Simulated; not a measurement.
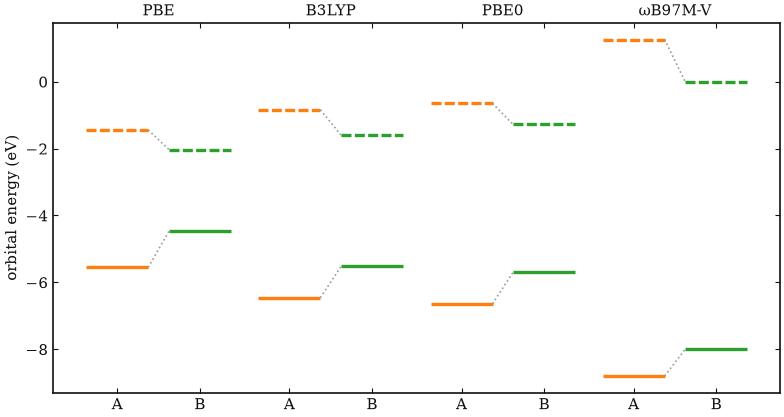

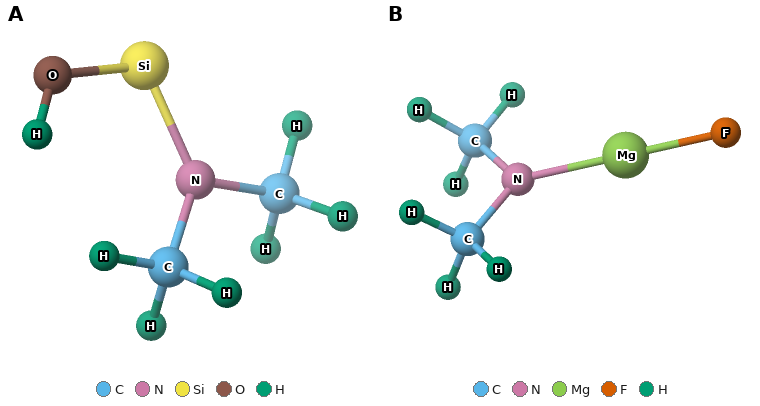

One change: A, C₂H₇NOSi (SMILES CN(C)[Si]O), becomes B, C₂H₆FMgN (SMILES C[N](C)[Mg][F]). SiHO (bound through Si) on N is replaced by MgF (bound through Mg). HOMO (solid) and LUMO (dashed) computed in def2-TZVPP at PBE0-D4/def2-TZVP geometries, both minima by their frequencies, gas phase. Empty levels above zero depend strongly on the basis.

What does the change do to HOMO and LUMO?

Answer. PBE: the HOMO rises by 1.08 eV, the LUMO falls by 0.58 eV, and the separation goes from 4.11 to 2.44 eV. B3LYP: the HOMO rises by 0.94 eV, the LUMO falls by 0.76 eV, and the separation goes from 5.62 to 3.92 eV. PBE0: the HOMO rises by 0.94 eV, the LUMO falls by 0.63 eV, and the separation goes from 5.99 to 4.42 eV. ωB97M-V: the HOMO rises by 0.80 eV, the LUMO falls by 1.27 eV, and the separation goes from 10.06 to 7.99 eV.

Do the functionals agree on the effect?

Answer. They agree on the direction for both levels; the HOMO shift lies between 0.80 and 1.08 eV and the LUMO shift between −1.27 and −0.58 eV, while the separations themselves differ by up to 6.0 eV between functionals.

Caveats: one conformer of each flexible molecule.
